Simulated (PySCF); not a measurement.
# C₅H₉F: runs on many settings

Aim: see how C₅H₉F (`C/C=C(/F)CC`) answers to the choice of functional, basis, grid and SCF options.

Computed with PySCF 2.14.0, with density-fitted response routines of our own, on a single molecule, in the gas phase or a continuum. Atoms count from 0, in the outputs and in this text.

## Step 1: Starting geometry

15 atoms, charge 0, multiplicity 1; geometry from: GFN2-xTB.

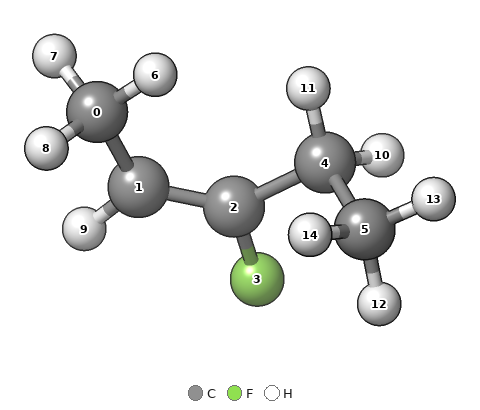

The starting geometry (carbon grey, fluorine green, hydrogen white), atoms numbered.

## Step 2: Spin-spin couplings: mPW1PW91/def2-SVP in methanol

Job settings and geometry (Å):

```
{"job": {"kind": "j", "xc": "mPW1PW91", "basis": "def2-SVP", "solvent": "methanol"}, "charge": 0, "multiplicity": 1}
C      1.794840     0.452174     0.990038
C      0.942070     1.184082     0.010560
C     -0.022742     0.663862    -0.729742
F     -0.707376     1.504655    -1.557800
C     -0.535845    -0.737930    -0.808119
C     -1.802320    -0.906881     0.034273
H      1.514485    -0.593054     1.074131
H      2.840785     0.513549     0.689525
H      1.706403     0.916155     1.972015
H      1.145245     2.241493    -0.092026
H     -0.767364    -0.955684    -1.853364
H      0.232879    -1.433773    -0.474158
H     -2.558769    -0.191630    -0.279772
H     -2.203702    -1.910497    -0.083610
H     -1.583003    -0.738530     1.086135
```

Method: mPW1PW91/def2-SVP indirect spin-spin coupling, non-relativistic, IEF-PCM methanol.

Started as:

```console
$ OMP_NUM_THREADS=1 python probes_run.py task.json out
```

One launch serves the whole session: the jobs run in the order shown.

Output:

```text
coarse grid: 12096 points
cycle   1  E = -295.3911460598  dE =  5.071e-01  |g| = 5.284e-01  |ddm| = 3.813e+00
cycle   2  E = -295.3664769697  dE =  2.467e-02  |g| = 6.530e-01  |ddm| = 9.876e-01
cycle   3  E = -295.4476038978  dE = -8.113e-02  |g| = 7.401e-02  |ddm| = 5.496e-01
cycle   4  E = -295.4488112147  dE = -1.207e-03  |g| = 2.671e-02  |ddm| = 9.177e-02
cycle   5  E = -295.4489815631  dE = -1.703e-04  |g| = 6.850e-03  |ddm| = 2.863e-02
cycle   6  E = -295.4489910008  dE = -9.438e-06  |g| = 2.806e-03  |ddm| = 8.667e-03
final grid: 115992 points
cycle   7  E = -295.4920095079  dE = -2.739e-05  |g| = 5.282e-03  |ddm| = 2.722e-02
cycle   8  E = -295.4920044655  dE =  5.042e-06  |g| = 6.973e-03  |ddm| = 1.155e-02
cycle   9  E = -295.4920167191  dE = -1.225e-05  |g| = 8.700e-04  |ddm| = 6.652e-03
cycle  10  E = -295.4920169054  dE = -1.863e-07  |g| = 1.469e-04  |ddm| = 8.803e-04
cycle  11  E = -295.4920169104  dE = -4.947e-09  |g| = 5.595e-05  |ddm| = 1.965e-04
cycle  12  E = -295.4920169109  dE = -5.596e-10  |g| = 1.360e-05  |ddm| = 5.929e-05
converged SCF energy = -295.4920169109

Indirect spin-spin couplings (Hz)
  i      j    bonds     total        FC       PSO       DSO        SD
  0 C    1 C    1    107.768   108.489    -0.922     0.201         -
  0 C    2 C    2      2.555     2.654    -0.092    -0.007         -
  0 C    3 F    3     18.333    20.122    -2.337    -0.331     0.879
  0 C    4 C    3      3.294     3.364    -0.079     0.009         -
  0 C    5 C    4     -1.899    -1.893     0.008    -0.014         -
  0 C    6 H    1    168.671   167.125     0.850     0.695         -
  0 C    7 H    1    169.297   167.728     0.930     0.639         -
  0 C    8 H    1    169.796   168.223     0.932     0.640         -
  0 C    9 H    2     -1.855    -1.733     0.167    -0.288         -
  0 C   11 H    4      0.466     0.401    -0.169     0.235         -
  0 C   13 H    5     -0.243    -0.189     0.126    -0.180         -
  1 C    2 C    1    230.061   238.097    -8.311     0.275         -
  1 C    3 F    2     78.043    84.438   -16.093    -0.162     9.860
  1 C    4 C    2      7.364     7.641    -0.248    -0.028         -
  1 C    5 C    3      8.071     8.058     0.046    -0.033         -
  1 C    6 H    2     -8.641    -8.442    -0.051    -0.147         -
  1 C    7 H    2    -14.865   -14.846     0.106    -0.124         -
  1 C    8 H    2    -14.474   -14.455     0.100    -0.119         -
  1 C    9 H    1    217.564   216.283     0.299     0.982         -
  1 C   10 H    3      5.498     5.640     0.282    -0.424         -
  1 C   11 H    3      1.805     2.049    -0.266     0.022         -
  1 C   12 H    4     -0.443    -0.416     0.167    -0.194         -
  1 C   13 H    4      0.798     0.878     0.242    -0.322         -
  1 C   14 H    4     -0.415    -0.435    -0.041     0.061         -
  2 C    3 F    1   -408.670  -414.667     2.550     0.988     2.459
  2 C    4 C    1    122.007   123.224    -1.513     0.296         -
  2 C    5 C    2    -12.173   -12.070    -0.154     0.051         -
  2 C    6 H    3      6.007     6.140    -0.296     0.164         -
  2 C    7 H    3     13.030    13.164     0.129    -0.263         -
  2 C    8 H    3     13.127    13.255     0.151    -0.279         -
  2 C    9 H    2    -13.310   -11.610    -1.456    -0.244         -
  2 C   10 H    2    -14.979   -14.914    -0.151     0.086         -
  2 C   11 H    2     -3.927    -3.840    -0.174     0.088         -
  2 C   12 H    3      2.979     2.960    -0.153     0.172         -
  2 C   13 H    3     10.615    10.715     0.238    -0.338         -
  2 C   14 H    3      2.070     2.001    -0.098     0.167         -
  3 F    4 C    2     63.575    66.571    -3.387    -0.028     0.419
  3 F    5 C    3    -10.623   -10.145     0.046    -0.058    -0.466
  3 F    6 H    4     -4.504    -2.416    -0.790    -1.224    -0.075
  3 F    7 H    4     12.503    12.619     0.946    -1.149     0.087
  3 F    8 H    4     11.150    11.320     0.942    -1.142     0.030
  3 F    9 H    3     22.727    26.390    -2.978     0.102    -0.788
  3 F   10 H    3     14.944    14.711     0.513     0.306    -0.586
  3 F   11 H    3     44.219    45.783     0.315    -1.912     0.032
  3 F   12 H    4      0.490     0.169    -0.176     0.734    -0.237
  3 F   13 H    4     -1.829    -1.546     1.001    -1.182    -0.102
  3 F   14 H    4      0.332     0.341     1.179    -0.792    -0.396
  4 C    5 C    1     79.995    79.832    -0.032     0.195         -
  4 C    7 H    4     -2.044    -1.968     0.102    -0.177         -
  4 C    8 H    4     -1.878    -1.800     0.119    -0.197         -
  4 C    9 H    3      5.671     5.919     0.226    -0.473         -
  4 C   10 H    1    167.160   165.557     0.649     0.953         -
  4 C   11 H    1    169.019   167.448     0.623     0.948         -
  4 C   12 H    2     -7.445    -7.510     0.181    -0.115         -
  4 C   13 H    2     -6.318    -6.392     0.223    -0.149         -
  4 C   14 H    2     -7.191    -7.256     0.184    -0.120         -
  5 C    6 H    5      0.187     0.143    -0.063     0.108         -
  5 C    7 H    5      2.598     2.664     0.171    -0.237         -
  5 C    8 H    5      2.637     2.663     0.062    -0.088         -
  5 C    9 H    4     -2.815    -2.735     0.213    -0.294         -
  5 C   10 H    2     -8.661    -8.734     0.234    -0.160         -
  5 C   11 H    2     -7.819    -7.869     0.222    -0.172         -
  5 C   12 H    1    166.467   164.964     0.818     0.685         -
  5 C   13 H    1    171.884   170.393     0.859     0.631         -
  5 C   14 H    1    167.791   166.307     0.809     0.675         -
  6 H    7 H    2    -13.800   -13.258     2.071    -2.613         -
  6 H    8 H    2    -13.928   -13.397     2.054    -2.585         -
  6 H    9 H    3      8.524     9.473     1.893    -2.842         -
  6 H   10 H    5     -0.309    -0.081     0.532    -0.759         -
  6 H   11 H    5      0.614    -0.331    -2.209     3.154         -
  6 H   12 H    6     -0.235    -0.015     0.474    -0.694         -
  6 H   14 H    6      0.405     0.021    -0.927     1.311         -
  7 H    8 H    2    -17.685   -17.186     2.148    -2.648         -
  7 H    9 H    3      3.629     3.783     0.540    -0.694         -
  7 H   10 H    5      0.864     1.186     0.667    -0.989         -
  7 H   11 H    5      0.608     0.651     0.038    -0.081         -
  7 H   12 H    6     -0.466    -0.120     0.773    -1.119         -
  7 H   14 H    6     -0.342    -0.119     0.521    -0.744         -
  8 H    9 H    3      4.097     4.208     0.468    -0.578         -
  8 H   10 H    5      1.289     1.745     0.980    -1.436         -
  8 H   12 H    6     -0.254    -0.046     0.417    -0.625         -
  9 H   10 H    4     -0.958    -0.348     1.153    -1.762         -
  9 H   11 H    4     -0.831    -0.165     1.060    -1.727         -
  9 H   12 H    5     -0.174     0.141     0.590    -0.905         -
  9 H   13 H    5     -0.414     0.039     0.983    -1.435         -
 10 H   11 H    2    -14.417   -14.065     1.684    -2.036         -
 10 H   12 H    3      2.172     2.222     0.362    -0.412         -
 10 H   13 H    3      2.634     2.682     0.298    -0.346         -
 10 H   14 H    3      9.471    10.331     1.909    -2.769         -
 11 H   12 H    3     10.041    10.902     1.900    -2.760         -
 11 H   13 H    3      2.073     2.188     0.386    -0.501         -
 11 H   14 H    3      2.763     2.804     0.283    -0.324         -
 12 H   13 H    2    -13.708   -13.150     2.065    -2.623         -
 12 H   14 H    2    -13.397   -12.901     1.980    -2.476         -
 13 H   14 H    2    -13.357   -12.779     2.084    -2.662         -
```

Wall time 10 s (1 thread of AMD EPYC 9R14, shared host); peak memory 0.69 GiB.

This basis has no tight s functions, so the Fermi-contact terms are rough.

Beyond four bonds or across contacts, the largest of 1 Hz or more: C5–H8 2.6 Hz, C5–H7 2.6 Hz, H8–H10 1.3 Hz.

Couplings of 1 Hz or more over one to four bonds, nine at most for each number, with means over like pairs (isotopes 13C, 19F, 1H):

| pair | bonds | J (Hz) | Fermi contact (Hz) | dihedral (°) |
| --- | --- | --- | --- | --- |
| C2–F3 | 1 | -408.7 | -414.7 | – |
| C1–C2 | 1 | 230.1 | 238.1 | – |
| C1–H9 | 1 | 217.6 | 216.3 | – |
| C0–H6 | 1 | 169.3 | 167.7 | – |
| C5–H12 | 1 | 168.7 | 167.2 | – |
| C4–H10 | 1 | 168.1 | 166.5 | – |
| C2–C4 | 1 | 122.0 | 123.2 | – |
| C0–C1 | 1 | 107.8 | 108.5 | – |
| C4–C5 | 1 | 80.0 | 79.8 | – |
| C1–F3 | 2 | 78.0 | 84.4 | – |
| F3–C4 | 2 | 63.6 | 66.6 | – |
| H6–H7 | 2 | -15.1 | -14.6 | – |
| H10–H11 | 2 | -14.4 | -14.1 | – |
| H12–H13 | 2 | -13.5 | -12.9 | – |
| C2–H9 | 2 | -13.3 | -11.6 | – |
| C1–H6 | 2 | -12.7 | -12.6 | – |
| C2–C5 | 2 | -12.2 | -12.1 | – |
| C2–H10 | 2 | -9.5 | -9.4 | – |
| F3–H10 | 3 | 29.6 | 30.2 | – |
| F3–H9 | 3 | 22.7 | 26.4 | -1 |
| C0–F3 | 3 | 18.3 | 20.1 | 179 |
| C2–H6 | 3 | 10.7 | 10.9 | – |
| F3–C5 | 3 | -10.6 | -10.1 | -80 |
| C1–C5 | 3 | 8.1 | 8.1 | 99 |
| C4–H9 | 3 | 5.7 | 5.9 | -180 |
| H6–H9 | 3 | 5.4 | 5.8 | – |
| C2–H12 | 3 | 5.2 | 5.2 | – |
| F3–H6 | 4 | 6.4 | 7.2 | – |
| C5–H9 | 4 | -2.8 | -2.7 | – |
| C0–C5 | 4 | -1.9 | -1.9 | – |
| C4–H7 | 4 | -1.3 | -1.3 | – |

Means hide unlike values in this fixed geometry: C2–H10 from -15.0 to -3.9 Hz; F3–H10 from 14.9 to 44.2 Hz; C2–H6 from 6.0 to 13.1 Hz. They hold only if the pairs exchange fast.

The spin-dipole term was solved for some atoms only; pairs without it lack that part.

## Step 3: Spin-spin couplings: KT2/pcseg-1

Settings changed since step 2:

```diff
@@ -1,2 +1,2 @@
-{"job": {"kind": "j", "xc": "mPW1PW91", "basis": "def2-SVP", "solvent": "methanol"}, "charge": 0, "multiplicity": 1}
+{"job": {"kind": "j", "xc": "KT2", "basis": "pcseg-1", "scf": {"guess": "sap"}}, "charge": 0, "multiplicity": 1}
 C      1.794840     0.452174     0.990038
```

Level: KT2/pcseg-1 indirect spin-spin coupling, non-relativistic, gas phase.

Output:

```text
final grid: 115992 points
cycle   1  E = -284.1816485206  dE =  1.196e+01  |g| = 6.621e+00  |ddm| = 3.896e+01
cycle   2  E = -247.1782555939  dE =  3.700e+01  |g| = 1.039e+01  |ddm| = 3.916e+01
cycle   3  E = -298.2231814703  dE = -5.104e+01  |g| = 2.902e+00  |ddm| = 1.246e+01
cycle   4  E = -298.7057712682  dE = -4.826e-01  |g| = 2.436e+00  |ddm| = 4.592e+00
cycle   5  E = -300.3233647773  dE = -1.618e+00  |g| = 6.364e-01  |ddm| = 3.352e+00
cycle   6  E = -300.3570471743  dE = -3.368e-02  |g| = 5.368e-01  |ddm| = 1.237e+00
cycle   7  E = -300.4280440157  dE = -7.100e-02  |g| = 1.658e-01  |ddm| = 6.467e-01
cycle   8  E = -300.4346506540  dE = -6.607e-03  |g| = 4.135e-02  |ddm| = 2.147e-01
cycle   9  E = -300.4351131078  dE = -4.625e-04  |g| = 9.376e-03  |ddm| = 4.690e-02
cycle  10  E = -300.4351240905  dE = -1.098e-05  |g| = 6.064e-03  |ddm| = 1.427e-02
cycle  11  E = -300.4351317654  dE = -7.675e-06  |g| = 1.141e-03  |ddm| = 6.078e-03
cycle  12  E = -300.4351320340  dE = -2.686e-07  |g| = 4.576e-04  |ddm| = 1.936e-03
cycle  13  E = -300.4351320904  dE = -5.634e-08  |g| = 4.305e-05  |ddm| = 6.857e-04
cycle  14  E = -300.4351320909  dE = -5.086e-10  |g| = 1.366e-05  |ddm| = 8.415e-05
converged SCF energy = -300.4351320909

Indirect spin-spin couplings (Hz)
  i      j    bonds     total        FC       PSO       DSO        SD
  0 C    1 C    1     46.691    47.406    -0.912     0.197         -
  0 C    2 C    2      2.892     2.984    -0.085    -0.007         -
  0 C    3 F    3      5.996     7.836    -2.609    -0.330     1.098
  0 C    4 C    3      0.973     1.029    -0.065     0.009         -
  0 C    5 C    4     -0.897    -0.889     0.007    -0.014         -
  0 C    6 H    1    130.265   128.756     0.820     0.690         -
  0 C    7 H    1    134.140   132.664     0.851     0.625         -
  0 C    8 H    1    134.882   133.398     0.856     0.628         -
  0 C    9 H    2      0.959     1.084     0.168    -0.293         -
  0 C   11 H    4      0.844     0.784    -0.175     0.235         -
  0 C   13 H    5     -0.219    -0.160     0.121    -0.180         -
  1 C    2 C    1     89.712    97.364    -7.929     0.277         -
  1 C    3 F    2     23.392    30.593   -16.951    -0.152     9.902
  1 C    4 C    2      4.754     5.010    -0.228    -0.028         -
  1 C    5 C    3      3.626     3.608     0.051    -0.033         -
  1 C    6 H    2     -3.564    -3.380    -0.033    -0.151         -
  1 C    7 H    2     -7.345    -7.306     0.090    -0.129         -
  1 C    8 H    2     -7.089    -7.047     0.082    -0.124         -
  1 C    9 H    1    155.252   153.927     0.349     0.975         -
  1 C   10 H    3      3.768     3.911     0.281    -0.424         -
  1 C   11 H    3      0.400     0.626    -0.248     0.022         -
  1 C   12 H    4     -0.380    -0.352     0.165    -0.194         -
  1 C   13 H    4      0.599     0.677     0.245    -0.323         -
  1 C   14 H    4     -0.389    -0.403    -0.047     0.061         -
  2 C    3 F    1   -226.045  -229.556    -1.375     1.008     3.877
  2 C    4 C    1     52.238    53.513    -1.570     0.294         -
  2 C    5 C    2     -4.482    -4.364    -0.168     0.050         -
  2 C    6 H    3      3.298     3.419    -0.285     0.163         -
  2 C    7 H    3      8.656     8.791     0.129    -0.263         -
  2 C    8 H    3      8.830     8.958     0.151    -0.279         -
  2 C    9 H    2     -7.523    -5.924    -1.358    -0.241         -
  2 C   10 H    2     -8.589    -8.483    -0.190     0.084         -
  2 C   11 H    2      2.354     2.464    -0.196     0.086         -
  2 C   12 H    3      2.486     2.490    -0.175     0.170         -
  2 C   13 H    3      9.069     9.201     0.207    -0.340         -
  2 C   14 H    3      1.626     1.568    -0.108     0.166         -
  3 F    4 C    2     20.164    23.802    -4.163    -0.025     0.550
  3 F    5 C    3     -4.519    -4.072     0.083    -0.057    -0.472
  3 F    6 H    4     -4.390    -1.982    -1.031    -1.216    -0.161
  3 F    7 H    4      6.494     6.626     0.857    -1.143     0.154
  3 F    8 H    4      5.486     5.670     0.859    -1.136     0.093
  3 F    9 H    3      9.275    14.016    -3.595     0.119    -1.265
  3 F   10 H    3      7.955     8.022     0.376     0.317    -0.760
  3 F   11 H    3     26.804    28.781    -0.161    -1.902     0.086
  3 F   13 H    4     -1.372    -0.957     0.905    -1.180    -0.141
  3 F   14 H    4      0.184     0.248     1.117    -0.786    -0.395
  4 C    5 C    1     35.050    34.884    -0.025     0.191         -
  4 C    6 H    4      0.172     0.059    -0.204     0.318         -
  4 C    7 H    4     -1.342    -1.264     0.099    -0.177         -
  4 C    8 H    4     -1.269    -1.189     0.118    -0.198         -
  4 C    9 H    3      3.759     4.017     0.216    -0.474         -
  4 C   10 H    1    141.791   140.282     0.564     0.946         -
  4 C   11 H    1    136.633   135.071     0.613     0.949         -
  4 C   12 H    2     -3.175    -3.232     0.178    -0.120         -
  4 C   13 H    2     -1.602    -1.666     0.216    -0.153         -
  4 C   14 H    2     -3.105    -3.156     0.176    -0.125         -
  5 C    7 H    5      1.678     1.750     0.165    -0.237         -
  5 C    8 H    5      1.759     1.790     0.058    -0.089         -
  5 C    9 H    4     -1.997    -1.914     0.210    -0.294         -
  5 C   10 H    2     -3.732    -3.796     0.229    -0.165         -
  5 C   11 H    2     -3.061    -3.097     0.212    -0.176         -
  5 C   12 H    1    132.642   131.257     0.714     0.671         -
  5 C   13 H    1    130.969   129.522     0.826     0.621         -
  5 C   14 H    1    132.224   130.817     0.742     0.665         -
  6 H    7 H    2    -12.671   -12.110     2.065    -2.626         -
  6 H    8 H    2    -12.859   -12.312     2.050    -2.598         -
  6 H    9 H    3     10.724    11.754     1.818    -2.849         -
  6 H   10 H    5     -0.423    -0.178     0.517    -0.761         -
  6 H   11 H    5      0.465    -0.537    -2.149     3.150         -
  6 H   12 H    6     -0.285    -0.047     0.457    -0.695         -
  6 H   14 H    6      0.347    -0.059    -0.903     1.309         -
  7 H    8 H    2    -16.188   -15.678     2.157    -2.668         -
  7 H    9 H    3      3.005     3.180     0.523    -0.698         -
  7 H   10 H    5      0.616     0.965     0.641    -0.990         -
  7 H   11 H    5      0.593     0.647     0.027    -0.082         -
  7 H   12 H    6     -0.560    -0.189     0.749    -1.120         -
  7 H   14 H    6     -0.437    -0.195     0.503    -0.746         -
  8 H    9 H    3      3.536     3.664     0.454    -0.582         -
  8 H   10 H    5      1.388     1.879     0.946    -1.436         -
  8 H   11 H    5     -0.187     0.039     0.433    -0.659         -
  8 H   12 H    6     -0.290    -0.065     0.400    -0.626         -
  8 H   13 H    6      0.151     0.409     0.520    -0.777         -
  9 H   10 H    4     -0.870    -0.220     1.111    -1.761         -
  9 H   11 H    4     -0.985    -0.274     1.016    -1.727         -
  9 H   12 H    5     -0.161     0.174     0.569    -0.904         -
  9 H   13 H    5     -0.349     0.138     0.949    -1.436         -
 10 H   11 H    2    -13.152   -12.803     1.696    -2.045         -
 10 H   12 H    3      1.789     1.849     0.355    -0.415         -
 10 H   13 H    3      2.327     2.381     0.295    -0.349         -
 10 H   14 H    3     11.666    12.595     1.847    -2.776         -
 11 H   12 H    3     12.565    13.496     1.834    -2.766         -
 11 H   13 H    3      1.704     1.825     0.382    -0.502         -
 11 H   14 H    3      2.445     2.494     0.278    -0.327         -
 12 H   13 H    2    -12.815   -12.225     2.054    -2.645         -
 12 H   14 H    2    -12.390   -11.865     1.969    -2.494         -
 13 H   14 H    2    -12.140   -11.537     2.077    -2.680         -
```

It took 13 s on 1 thread of AMD EPYC 9R14, shared host; peak memory 0.48 GiB.

This basis has no tight s functions, so the Fermi-contact terms are rough.

Key values: J(C2,F3) -226.0 Hz, J(C1,H9) 155.3 Hz, J(C4,H10) 139.2 Hz (means over like pairs).

[end of part 1 of 2]
